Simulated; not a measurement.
Geometry relaxation, with input and output: Yb

Yb (slab, 2 atoms in the cell), computed with DFT, PBEsol, all-electron LAPW, scalar-relativistic, no spin polarisation.

It belongs to a series of runs on one base structure; here: atoms relaxed, LAPW. Figures and captions count atoms from 1; the log counts them from 0 in places.

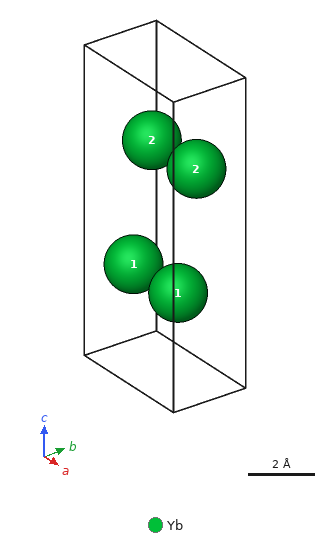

Figure 1. The starting structure (spheres-only view of the 2 × 1 repeat of the cell, with the vacuum cut short, seen slightly off an axis; atoms are numbered from 1 in the order of the input). An atom can appear more than once, as a periodic image.

Results in brief

| quantity | value |
| --- | --- |
| outcome | converged |
| electrons in bands (core shells apart) | 68 |
| free energy | −764848.3585 eV |
| Fermi energy | 2.302 eV |
| final volume | 210.61 Å³ |
| largest force (length of the vector) at the end | 0.010 eV/Å |
| hardware | 2 threads of Intel Xeon @ 2.50GHz (Skylake/Cascade Lake), 32 GiB of memory available, shared host |
| wall time | 64 s (CPU time 2.1 min) |
| peak memory | 0.44 GiB |

The input
```yaml
crystal:
  lattice:
    - [3.5845926284, 0.0, 0.0]
    - [-1.7922963142, 3.1043482784, 0.0]
    - [0.0, 0.0, 18.9268]
  atoms:
    - { symbol: Yb, position: [0.8333333333, 0.1666666667, 0.4260811615] }
    - { symbol: Yb, position: [0.1666666667, 0.8333333333, 0.5739188385] }
kpoints:
  mp_grid: { grid: [12, 12, 1] }
scf:
  occupations: { method: fermi_dirac, width: 0.08 }
hamiltonian:
  xc: pbesol
  pseudopotentials: { kind: all_electron, lapw: { basis_error: 0.001 } }
output:
  forces: true
  stress: true
  eigenvalues: true
relax:
  f_tol: 0.01
  max_steps: 12
efield:
  axis: 3
  amplitude: 0
  dipole_correction: true
```

Launch command:
```bash
dft run input.yaml --threads 2 --pin off --max-ram 6144MiB --backend cpu --events-out ev --progress --plain --runs-dir out
```

Output
```
The last accepted step is kept in [file] (removed where the run ends without a failure and the disk answers)
LAPW: plane waves up to 7.228 Å⁻¹, error target 1.0e-3 eV per atom; small_component_spin mean_spin; Yb in spheres of 1.688 Å, 34 of its electrons in bands, Dirac shells [] (how accurate: hamiltonian.pseudopotentials.lapw.basis_error, Limitations)
Engine: dft, x86_64-unknown-linux-gnu
Pseudopotentials: kind: all_electron
Pseudopotential: Yb, LAPW, valence charge 34, lapw/all_electron/scalar/gaussian/Yb, Koelling and Harmon's equation, gaussian nucleus
Functional definition: PBEsol
  exchange = pbesol_x
  correlation = pbesol_c
Crystal: 2 atoms, lattice volume = 210.614 Å³
Basis set: ecut = 199.04197695716846 eV, 1297 PW (Γ), exchange–correlation at level 2
Bands: 41, of which v1, the nominal top of the filled ones, is band 34 counted from 1 (33 counted from 0)
Symmetry: 6 space group operations
k-points: 19 of 144 (time reversal used)
Non-local potential: Yb, projectors of the file, none
Initial density: superposition of atomic densities (neutral atoms: chi_scale 0, normalization atom)
Initial wavefunctions: plane waves of lowest kinetic energy (no species holds an atomic orbital)
Functional: x = pbesol(κ = 0.804, μ = 0.12345679012345678), c = pbesol(β = 0.046)
iter 1 solved again at ethr=6.54e-3 eV; its pass at ethr=1.00e-1 eV (dr2=4.45e0 eV) is discarded
SCF iter   1: F=—  HF=-764852.622854 eV  |F-HF|=—  |Δ(HF+E_count)|=         —  Δρ=3.32e-2  dr2=4.45e0  ethr=6.54e-3  p=-0.000 e·Å  D=-2.55e-15 V/Å  ΔV_dip=0.00 eV  dr2_dipole=8.78e-25  V_vac-E_F(+/−)=3.43/3.43 eV  ⟨swp⟩=2.0  Hψ=4912  notcnv=0
efield: sawtooth ramp at fractional position 0.9500 (placed from the atoms, in the widest stretch of the axis that holds none; the zero of the levels goes with the place), width 0.1000; the density the first Hamiltonian is built on has a dipole p = -0.000 e·Å; the dipole correction subtracts the counter field D = -2.50e-14 V/Å, which shifts the + side's vacuum level by +0.00 eV against the − side's; the planar-averaged density in the ramp window peaks in size at 4.4e-6 e/Å³
preconditioner: auto → LDOS  [metal: Δε(μ)=0.044 eV  Ē_g=8.272 eV  σ=0.080 eV  W_gap=0.13  n_scr=54 (ndim 8)  ℏωp=17.0 eV  f_vac=0.637  D(μ)=33.82/eV (n_scr^D=530)  β→1.0]
SCF iter   2: F=—  HF=-764863.637169 eV  |F-HF|=—  |Δ(HF+E_count)|=    1.10e1  Δρ=4.66e-2  dr2=5.93e1  ethr=6.54e-3  p=-0.000 e·Å  D=-1.35e-6 V/Å  ΔV_dip=0.00 eV  dr2_dipole=4.46e-9  V_vac-E_F(+/−)=-0.29/-0.29 eV  ⟨swp⟩=5.4  Hψ=2617  notcnv=0
SCF iter   3: F=—  HF=-764863.577081 eV  |F-HF|=—  |Δ(HF+E_count)|=   6.01e-2  Δρ=2.16e-2  dr2=4.87e0  ethr=6.54e-3  p=-0.000 e·Å  D=-1.15e-6 V/Å  ΔV_dip=0.00 eV  dr2_dipole=3.65e-10  V_vac-E_F(+/−)=1.28/1.27 eV  ⟨swp⟩=3.1  Hψ=2504  notcnv=0
iter 4 solved again at ethr=3.30e-4 eV; its pass at ethr=6.54e-3 eV (dr2=2.25e-1 eV) is discarded
SCF iter   4: F=—  HF=-764852.967045 eV  |F-HF|=—  |Δ(HF+E_count)|=    1.06e1  Δρ=6.26e-3  dr2=2.25e-1  ethr=3.30e-4  p=-0.000 e·Å  D=-3.22e-6 V/Å  ΔV_dip=0.00 eV  dr2_dipole=6.25e-13  V_vac-E_F(+/−)=2.67/2.63 eV  ⟨swp⟩=2.0  Hψ=4143  notcnv=0
SCF iter   5: F=—  HF=-764849.234471 eV  |F-HF|=—  |Δ(HF+E_count)|=    3.73e0  Δρ=5.25e-3  dr2=4.48e-1  ethr=3.30e-4  p=-0.000 e·Å  D=-2.29e-7 V/Å  ΔV_dip=0.00 eV  dr2_dipole=1.06e-11  V_vac-E_F(+/−)=4.79/4.80 eV  ⟨swp⟩=3.0  Hψ=2699  notcnv=0
SCF iter   6: F=—  HF=-764848.448720 eV  |F-HF|=—  |Δ(HF+E_count)|=         —  Δρ=2.71e-3  dr2=3.56e-1  ethr=3.30e-4  p=0.000 e·Å  D=2.01e-6 V/Å  ΔV_dip=-0.00 eV  dr2_dipole=1.54e-11  V_vac-E_F(+/−)=5.16/5.20 eV  ⟨swp⟩=2.9  Hψ=2423  notcnv=0
the basis was enlarged: its passes take 449.3 KiB over the memory plan, 2 of 2 planned eigensolver slots
SCF iter   7: F=—  HF=-764849.024409 eV  |F-HF|=—  |Δ(HF+E_count)|=   5.76e-1  Δρ=1.44e-2  dr2=8.90e-1  ethr=3.30e-4  p=0.000 e·Å  D=2.53e-6 V/Å  ΔV_dip=-0.00 eV  dr2_dipole=3.79e-10  V_vac-E_F(+/−)=4.62/4.67 eV  ⟨swp⟩=2.6  Hψ=2351  notcnv=0  recentre
SCF iter   8: F=—  HF=-764848.433934 eV  |F-HF|=—  |Δ(HF+E_count)|=   5.90e-1  Δρ=2.59e-3  dr2=1.42e-1  ethr=3.30e-4  p=0.000 e·Å  D=1.81e-6 V/Å  ΔV_dip=-0.00 eV  dr2_dipole=9.85e-12  V_vac-E_F(+/−)=4.80/4.85 eV  ⟨swp⟩=2.0  Hψ=2295  notcnv=0
SCF iter   9: F=—  HF=-764848.511169 eV  |F-HF|=—  |Δ(HF+E_count)|=   7.72e-2  Δρ=5.98e-3  dr2=1.51e-1  ethr=2.09e-4  p=0.000 e·Å  D=2.11e-6 V/Å  ΔV_dip=-0.00 eV  dr2_dipole=4.72e-9  V_vac-E_F(+/−)=4.20/4.24 eV  ⟨swp⟩=2.9  Hψ=2414  notcnv=0  recentre
SCF iter  10: F=—  HF=-764848.489026 eV  |F-HF|=—  |Δ(HF+E_count)|=   2.21e-2  Δρ=5.34e-3  dr2=1.28e-1  ethr=2.09e-4  p=0.000 e·Å  D=6.04e-8 V/Å  ΔV_dip=-0.00 eV  dr2_dipole=5.18e-10  V_vac-E_F(+/−)=4.02/4.05 eV  ⟨swp⟩=2.0  Hψ=2265  notcnv=0
SCF iter  11: F=—  HF=-764848.440271 eV  |F-HF|=—  |Δ(HF+E_count)|=   4.88e-2  Δρ=4.34e-3  dr2=9.15e-2  ethr=1.88e-4  p=0.000 e·Å  D=6.83e-6 V/Å  ΔV_dip=-0.00 eV  dr2_dipole=4.66e-9  V_vac-E_F(+/−)=3.27/3.29 eV  ⟨swp⟩=3.0  Hψ=2415  notcnv=0
SCF iter  12: F=—  HF=-764848.369837 eV  |F-HF|=—  |Δ(HF+E_count)|=   7.04e-2  Δρ=1.37e-3  dr2=8.81e-3  ethr=1.35e-4  p=-0.000 e·Å  D=-9.53e-6 V/Å  ΔV_dip=0.00 eV  dr2_dipole=1.88e-7  V_vac-E_F(+/−)=2.84/2.84 eV  ⟨swp⟩=2.9  Hψ=2317  notcnv=0
SCF iter  13: F=—  HF=-764848.361055 eV  |F-HF|=—  |Δ(HF+E_count)|=   8.78e-3  Δρ=6.03e-4  dr2=1.39e-3  ethr=1.30e-5  p=0.000 e·Å  D=5.14e-6 V/Å  ΔV_dip=-0.00 eV  dr2_dipole=1.25e-7  V_vac-E_F(+/−)=2.85/2.85 eV  ⟨swp⟩=2.0  Hψ=2432  notcnv=0
SCF iter  14: F=—  HF=-764848.359822 eV  |F-HF|=—  |Δ(HF+E_count)|=   1.23e-3  Δρ=4.29e-4  dr2=1.54e-3  ethr=2.05e-6  p=-0.000 e·Å  D=-1.21e-5 V/Å  ΔV_dip=0.00 eV  dr2_dipole=5.12e-8  V_vac-E_F(+/−)=2.85/2.85 eV  ⟨swp⟩=2.4  Hψ=2440  notcnv=0
SCF iter  15: F=—  HF=-764848.358796 eV  |F-HF|=—  |Δ(HF+E_count)|=   1.03e-3  Δρ=2.02e-4  dr2=1.57e-4  ethr=2.05e-6  p=0.000 e·Å  D=6.70e-5 V/Å  ΔV_dip=-0.00 eV  dr2_dipole=2.79e-6  V_vac-E_F(+/−)=2.81/2.81 eV  ⟨swp⟩=2.8  Hψ=2467  notcnv=0
SCF iter  16: F=—  HF=-764848.358649 eV  |F-HF|=—  |Δ(HF+E_count)|=   1.47e-4  Δρ=1.61e-4  dr2=9.57e-5  ethr=2.31e-7  p=-0.000 e·Å  D=-1.95e-5 V/Å  ΔV_dip=0.00 eV  dr2_dipole=1.94e-7  V_vac-E_F(+/−)=2.81/2.81 eV  ⟨swp⟩=2.0  Hψ=2429  notcnv=0
SCF iter  17: F=—  HF=-764848.358489 eV  |F-HF|=—  |Δ(HF+E_count)|=   1.59e-4  Δρ=3.66e-5  dr2=3.38e-5  ethr=1.41e-7  p=-0.000 e·Å  D=-7.34e-8 V/Å  ΔV_dip=0.00 eV  dr2_dipole=1.77e-7  V_vac-E_F(+/−)=2.80/2.80 eV  ⟨swp⟩=2.7  Hψ=2458  notcnv=0
SCF iter  18: F=—  HF=-764848.358485 eV  |F-HF|=—  |Δ(HF+E_count)|=   4.07e-6  Δρ=1.40e-5  dr2=1.49e-6  ethr=4.97e-8  p=0.000 e·Å  D=2.88e-6 V/Å  ΔV_dip=-0.00 eV  dr2_dipole=6.17e-8  V_vac-E_F(+/−)=2.80/2.80 eV  ⟨swp⟩=2.3  Hψ=2436  notcnv=0
SCF iter  19: F=—  HF=-764848.358485 eV  |F-HF|=—  |Δ(HF+E_count)|=   1.90e-7  Δρ=6.81e-6  dr2=3.16e-7  ethr=2.19e-9  p=-0.000 e·Å  D=-1.87e-6 V/Å  ΔV_dip=0.00 eV  dr2_dipole=1.63e-8  V_vac-E_F(+/−)=2.80/2.80 eV  ⟨swp⟩=2.9  Hψ=2476  notcnv=0
iter 20 did not close the SCF: its close was put off until two iterations running show no level that it waits for move by more than its bar (scf_convergence_deferred on its scf_iter line)
SCF iter  20: F=-764848.358485 eV  HF=-764848.358485 eV  |F-HF|=1.56e-7  |Δ(HF+E_count)|=   3.15e-7  Δρ=2.41e-6  dr2=4.00e-8  ethr=4.64e-10  p=0.000 e·Å  D=6.45e-7 V/Å  ΔV_dip=-0.00 eV  dr2_dipole=2.42e-9  V_vac-E_F(+/−)=2.81/2.81 eV  ⟨swp⟩=2.8  Hψ=2459  notcnv=0
SCF iter  21: F=-764848.358485 eV  HF=-764848.358485 eV  |F-HF|=1.68e-8  |Δ(HF+E_count)|=   4.10e-8  Δρ=1.19e-6  dr2=8.17e-9  ethr=5.89e-11  p=-0.000 e·Å  D=-1.82e-8 V/Å  ΔV_dip=0.00 eV  dr2_dipole=4.99e-11  V_vac-E_F(+/−)=2.81/2.81 eV  ⟨swp⟩=3.2  Hψ=2500  notcnv=0
SCF 1 converged in 21 iterations: F = -764848.358485 eV  dr2 = 8.17e-9
relax step   1: F+E_penalty+E_count = -764848.35848495 eV  Δ(F+E_penalty+E_count) = +0.000e0 eV  max|allowed force component| = 9.764e-3 eV/Å  Δτ_max = 0.0000 Å  (21 SCF iters, dr2 threshold 2.50e-6 eV, accepted)
Initial density: handed on by an earlier stage of this run
Initial wavefunctions: those handed on with the density
iter 1 solved again at ethr=1.20e-11 eV; its pass at ethr=1.00e-1 eV (dr2=8.17e-9 eV) is discarded
SCF iter   1: F=—  HF=-764848.358485 eV  |F-HF|=—  |Δ(HF+E_count)|=         —  Δρ=1.17e-6  dr2=8.18e-9  ethr=1.20e-11  p=-0.000 e·Å  D=-1.82e-8 V/Å  ΔV_dip=0.00 eV  dr2_dipole=4.99e-11  V_vac-E_F(+/−)=2.81/2.81 eV  ⟨swp⟩=2.0  Hψ=3380  notcnv=0
efield: sawtooth ramp at fractional position 0.9500 (handed on by an earlier solve), width 0.1000; the density the first Hamiltonian is built on has a dipole p = -0.000 e·Å; the dipole correction subtracts the counter field D = -1.83e-8 V/Å, which shifts the + side's vacuum level by +0.00 eV against the − side's; the planar-averaged density in the ramp window peaks in size at 4.4e-6 e/Å³
preconditioner: auto → LDOS  [metal: Δε(μ)=0.163 eV  Ē_g=8.963 eV  σ=0.080 eV  W_gap=0.46  n_scr=54 (ndim 8)  ℏωp=17.0 eV  f_vac=0.656  D(μ)=3.17/eV (n_scr^D=8)  β→1.0]
SCF iter   2: F=-764848.358485 eV  HF=-764848.358485 eV  |F-HF|=1.53e-8  |Δ(HF+E_count)|=   2.13e-8  Δρ=9.62e-7  dr2=1.54e-8  ethr=1.20e-11  p=0.000 e·Å  D=3.54e-7 V/Å  ΔV_dip=-0.00 eV  dr2_dipole=2.88e-10  V_vac-E_F(+/−)=2.81/2.81 eV  ⟨swp⟩=3.5  Hψ=2539  notcnv=0
SCF 2 converged in 2 iterations: F = -764848.358485 eV  dr2 = 1.54e-8
relax step   2: F+E_penalty+E_count = -764848.35848494 eV  Δ(F+E_penalty+E_count) = +1.863e-8 eV  max|allowed force component| = 9.964e-3 eV/Å  Δτ_max = 0.0000 Å  (2 SCF iters, accepted)
```

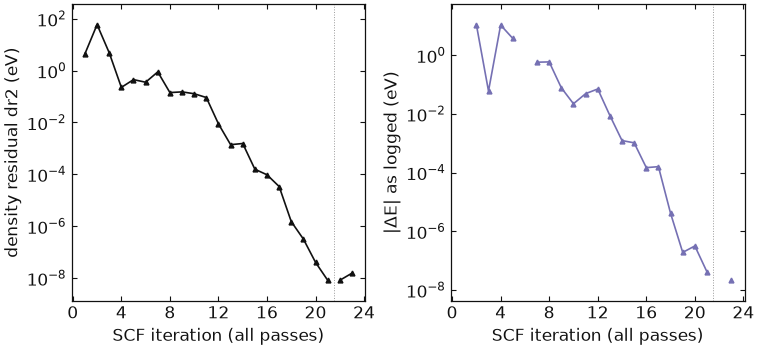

Figure 2. Convergence of the self-consistent field: density residual dr2 and size of the energy change against the SCF iteration. The dotted lines part the SCF passes of the relaxation: geometry steps, rejected trials and re-solves on a re-selected basis. The passes take 21 and 2 iterations.

```
SCF converged after 2 iterations
Free energy (F): -764848.358485 eV
Harris-Foulkes:  -764848.358485 eV  (|F-HF|=1.53e-8)
Internal energy: -764848.272161 eV  (E = F + TS)
E sigma→0 (E₀):  -764848.315323 eV
Entropy (-TS):   -0.086324 eV (-43.162 meV/atom)
Fermi energy:    2.302202 eV
Dipole field:    D = 0.000000 V/Å  (p = 0.000000 e·Å, saw-weighted, corrected)
Work function:   Φ+ = 2.8055 eV   Φ− = 2.8056 eV
Levels:          The Fermi level and band energies are counted from a zero that moves with the ramp; work functions are not
--- Per-component energies (eV) ---
  E_band       = -3865.471442
  E_kinetic    = 845683.635708
  E_xc         = -15765.942561
  E_efield     = 0.000000  (sawtooth field / dipole correction)
  E_electrostatic = -1594765.965308  (all electrons and nuclei)
  E_smearing   = -0.086324  (= −TS)
  E_closure    = 0.000000  (closes the sum)
  E_atoms      = -764845.250108  (free atoms, spherical and without spin; not in F)
  Σ components = -764848.358485   (vs F -764848.358485, Δ=0.00e0)
  Basis errors (estimates in eV, not in F): energy 1.9e-4 per atom: plane waves 1.7e-4 (9.6e-5 summed), levels above the bands 8.1e-19, relativity 3.3e-8, radial functions 2.3e-5, core shells 7.0e-8; eigenvalues (radial functions only) 4.3e-7; not estimated: angular momenta, meshes, grids; target (lapw.basis_error) 1.0e-3; muffin-tin radii Yb 1.688 Å
--- Forces (eV/Å), atoms counted from 1 ---
  atom   1  Yb    -0.00000000     0.00000000    -0.00996724
  atom   2  Yb     0.00000000    -0.00000000     0.00996155
  max |Σ_I F_I| component: 5.69e-6 eV/Å
--- Stress (GPa, compression-positive) ---
        0.349747       0.000000       0.000000
        0.000000       0.349747      -0.000000
        0.000000      -0.000000       0.021423
  P = ⅓ Tr σ = 0.2403 GPa (2.403 kbar)
--- Band table (eV; the first three rows and the last of 19) ---
  k-point 0: bands = ["-172.8874", "-172.8874", "-172.8788", "-172.8788", "-172.8787", "-172.8787", "-172.8628", "-172.8628", "-172.8627", "-172.8627", "-49.4569", "-49.4373", "-22.0607", "-21.7625", "-21.6597", "-21.6597", "-21.6140", "-21.6140", "-2.5460", "-0.8131", "1.6408", "1.6816", "1.7147", "1.7380", "1.7660", "1.7660", "1.7708", "1.7708", "1.8331", "1.8331", "1.8465", "1.8465", "1.8832", "1.8865", "2.3794", "2.6103", "4.3628", "4.9823", "5.0322", "5.0322", "5.2936"]
  k-point 1: bands = ["-172.8874", "-172.8874", "-172.8788", "-172.8788", "-172.8787", "-172.8787", "-172.8628", "-172.8628", "-172.8627", "-172.8627", "-49.4554", "-49.4365", "-22.0541", "-21.7700", "-21.6781", "-21.6669", "-21.6382", "-21.6185", "-2.3874", "-0.6570", "1.6430", "1.6821", "1.7183", "1.7408", "1.7644", "1.7672", "1.7704", "1.7741", "1.8293", "1.8323", "1.8388", "1.8450", "1.8738", "1.8760", "2.4140", "2.6840", "4.3626", "4.7714", "5.0494", "5.1103", "5.1762"]
  k-point 2: bands = ["-172.8874", "-172.8874", "-172.8788", "-172.8788", "-172.8787", "-172.8787", "-172.8628", "-172.8628", "-172.8627", "-172.8627", "-49.4513", "-49.4341", "-22.0364", "-21.8047", "-21.7165", "-21.7000", "-21.6860", "-21.6311", "-1.9318", "-0.2159", "1.6499", "1.6833", "1.7274", "1.7483", "1.7608", "1.7701", "1.7722", "1.7825", "1.8200", "1.8236", "1.8271", "1.8386", "1.8480", "1.8618", "2.4834", "2.8655", "4.1696", "4.4291", "4.7108", "5.4164", "5.5348"]
  k-point 18: bands = ["-172.8874", "-172.8874", "-172.8788", "-172.8788", "-172.8787", "-172.8787", "-172.8628", "-172.8628", "-172.8627", "-172.8627", "-49.4273", "-49.4272", "-21.9648", "-21.9648", "-21.9386", "-21.8406", "-21.7796", "-21.7796", "1.6420", "1.6790", "1.6790", "1.7358", "1.7358", "1.7497", "1.7751", "1.7751", "1.7817", "1.8149", "1.8149", "1.8155", "1.8484", "1.8484", "2.1711", "2.3610", "2.3610", "3.4384", "3.4589", "3.5807", "3.5807", "6.0883", "6.0883"]
--- Relaxed structure (2 steps of the walk, 2 accepted, 0 SCFs on fresh bases) ---
  F+E_penalty+E_count = -764848.35848494 eV   max|allowed force component| = 9.964e-3 eV/Å
  atoms:
    - { symbol: Yb, position: [0.8333333333333334, 0.16666666666666669, 0.4260811615000001] }
    - { symbol: Yb, position: [0.1666666666666667, 0.8333333333333334, 0.5739188385000001] }
```

Trajectory as extended XYZ (Å, eV, eV/Å), 2 frames, from step=1 to step=2
```
2
Lattice="3.5846 0.0000 0.0000 -1.7923 3.1043 0.0000 0.0000 0.0000 18.9268" Properties=species:S:1:pos:R:3:forces:R:3 step=1 energy=-764848.35848
Yb    2.6884    0.5174    8.0644    0.0000   0.0000  -0.0098
Yb   -0.8961    2.5870   10.8624    0.0000   0.0000   0.0098
2
Lattice="3.5846 0.0000 0.0000 -1.7923 3.1043 0.0000 0.0000 0.0000 18.9268" Properties=species:S:1:pos:R:3:forces:R:3 step=2 energy=-764848.35848
Yb    2.6884    0.5174    8.0644    0.0000   0.0000  -0.0100
Yb   -0.8961    2.5870   10.8624    0.0000   0.0000   0.0100
```
